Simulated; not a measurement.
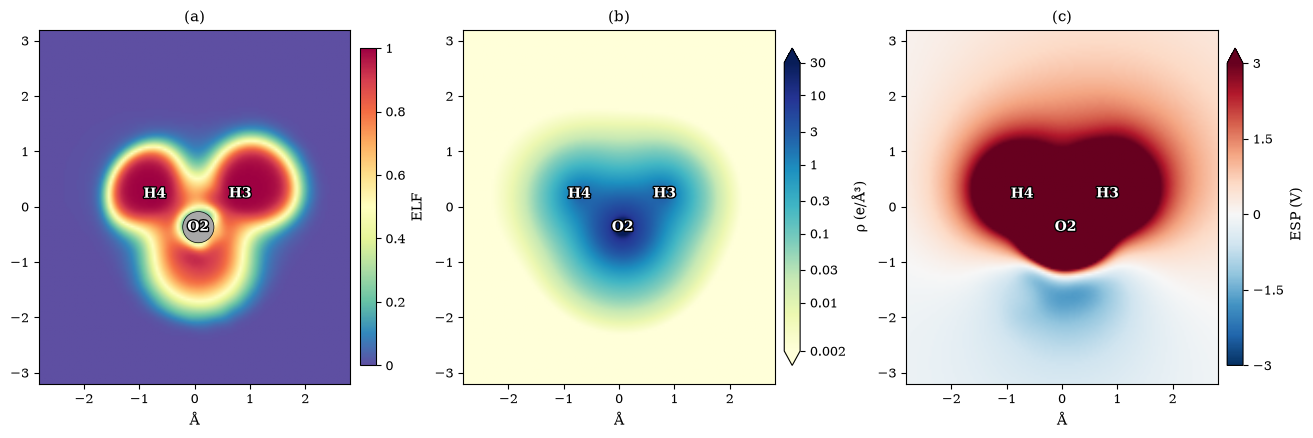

Figure 1: H2Si···H2O. (a) ELF; (b) total electron density; (c) electrostatic potential on the plane of atoms H3, O2 and H4. Grey discs cover the atomic cores in the ELF map.

Not at a stationary point (largest force 1.2 eV/Å).

Computed with an electronic-structure code, RKS PBE0-D4/6-31G*.

Input file:

```
crystal:
  periodic: [false, false, false]
  atoms:
    - { symbol: Si, position_ang: [0.0, 0.0, 0.0] }
    - { symbol: O, position_ang: [1.0382, 0.0, 1.5673] }
    - { symbol: H, position_ang: [0.1287, -0.2814, 1.9044] }
    - { symbol: H, position_ang: [1.629, 0.0, 0.3193] }
    - { symbol: H, position_ang: [-0.6877, 1.1914, -0.4862] }
    - { symbol: H, position_ang: [-0.6877, -1.1914, -0.4862] }
basis:
  gaussian: { orbitals: "6-31G*" }
hamiltonian:
  xc: pbe0
  dispersion: d4
relax:
  f_tol: 0.15
  max_steps: 25
  restrain:
    - { distance: [1, 3], at: 1.01, k: 30.0 }
    - { distance: [0, 1], at: 2.88, k: 30.0 }
    - { distance: [0, 3], at: 2.66, k: 30.0 }
output:
  orbitals: {}
```

Launched as:

```sh
dft run input.yaml --threads 1 --pin off --max-ram 2048MiB --backend cpu --events-out ev --progress --plain --runs-dir out
```

The fields are those of the run's last geometry, not of the input's.

> What do the fields say about this system?

- Atoms in the plane: O and H.
- O–H (0.97 Å): ρ is about 3.6 e/Å³ halfway; the ELF climbs to about 1 towards the hydrogen, as it does in any bond to H: an ordinary covalent bond to hydrogen.
- The ELF also peaks beside O2, away from the bonds: lone-pair regions.
- Outside the dense part of the complex the potential is most negative (−1.7 V) near O2.

Timing: the PBE0-D4/6-31G* relaxation behind this (6 atoms in its input) needed 16 s of wall time on one thread of Intel Xeon Platinum 8259CL (Skylake/Cascade Lake), with a peak memory of 0.12 GiB. The host was shared with other jobs. The program was a development build.
